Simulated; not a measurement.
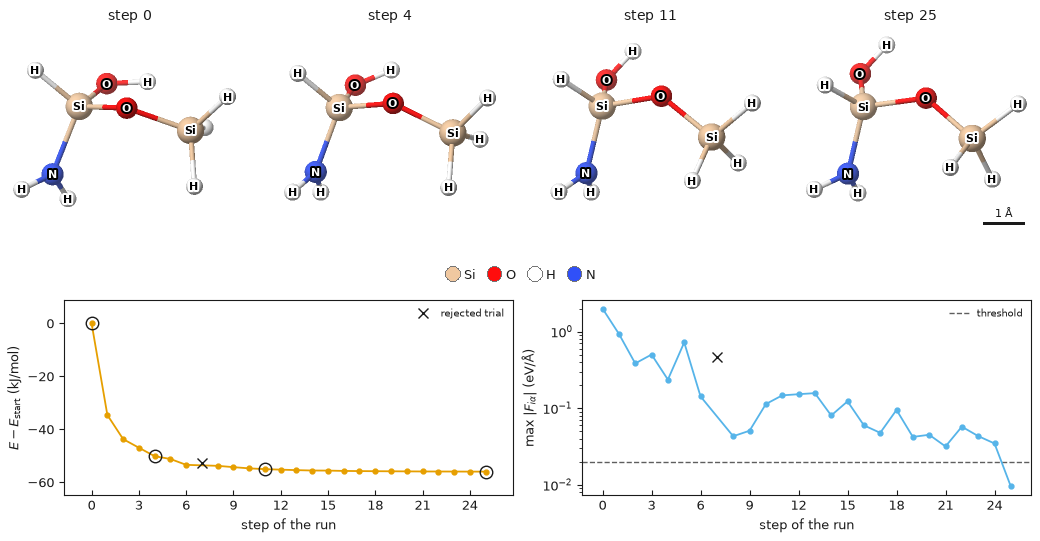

Frames of a relaxation of Si$_{2}$NH$_{7}$O$_{2}$, marked on the history of the run. A ball-and-stick model, seen at a tilt.

The run prepares the start of a later molecular dynamics calculation, from a guessed geometry.

Level of theory: RKS B3LYP-D4/6-31G*. (no spin polarisation; force threshold 0.02 eV/Å; at most 40 steps)

What happens along the run?

The largest move after the best rigid fit is that of an H atom, 1.41 Å. By element the largest moves are H 1.41 Å, O 0.93 Å, N 0.39 Å, Si 0.24 Å. Near-neighbour distances that change, for instance: N–Si 1.819 → 1.714 Å, H–N 1.060 → 1.011 Å, H–O 1.010 → 0.968 Å, H–Si 1.460 → 1.488 Å. Bond angles that change, for instance: Si–O–Si 125.0° → 134.6°, H–N–H 120.0° → 111.7°, Si–O–H 109.5° → 114.4°. Among other motions, groups turn about O–Si by about 95°, O–Si by about 45°, O–Si by about 35°. After 24 accepted moves (25 points after the start) the energy has fallen by 55.9 kJ/mol. Largest force component: 2 eV/Å at the start, 0.0095 eV/Å at the end. The line search rejected the trial step at point 7 of the run, counted from 0. The run took 2.5 min on 2 threads of Intel(R) Xeon(R) Platinum 8259CL CPU @ 2.50GHz (Skylake/Cascade Lake), with other jobs on the host, peak memory 0.24 GiB. From step 0 to 4: an H atom moves most (0.59 Å), energy −50.1 kJ/mol. From step 4 to 11: an H atom moves most (0.65 Å), energy −4.89 kJ/mol. From step 11 to 25: an H atom moves most (0.45 Å), energy −0.94 kJ/mol.

```
step  E − E(0), kJ/mol  largest force component, eV/Å      note
   0              0.00                         1.9925          
   1            -34.56                         0.9341          
   2            -43.66                         0.3842          
   3            -46.91                         0.5016          
   4            -50.11                         0.2362          
   5            -51.16                         0.7222          
   6            -53.38                         0.1424          
   7            -52.79                         0.4669  rejected
   8            -53.75                         0.0431          
   9            -54.25                         0.0508          
  10            -54.71                         0.1134          
  11            -55.00                         0.1471          
  12            -55.19                         0.1524          
  13            -55.37                         0.1573          
  14            -55.52                         0.0804          
  15            -55.55                         0.1230          
  16            -55.67                         0.0599          
  17            -55.74                         0.0477          
  18            -55.78                         0.0950          
  19            -55.81                         0.0422          
  20            -55.84                         0.0451          
  21            -55.88                         0.0317          
  22            -55.89                         0.0574          
  23            -55.91                         0.0433          
  24            -55.93                         0.0347          
  25            -55.94                         0.0095
```
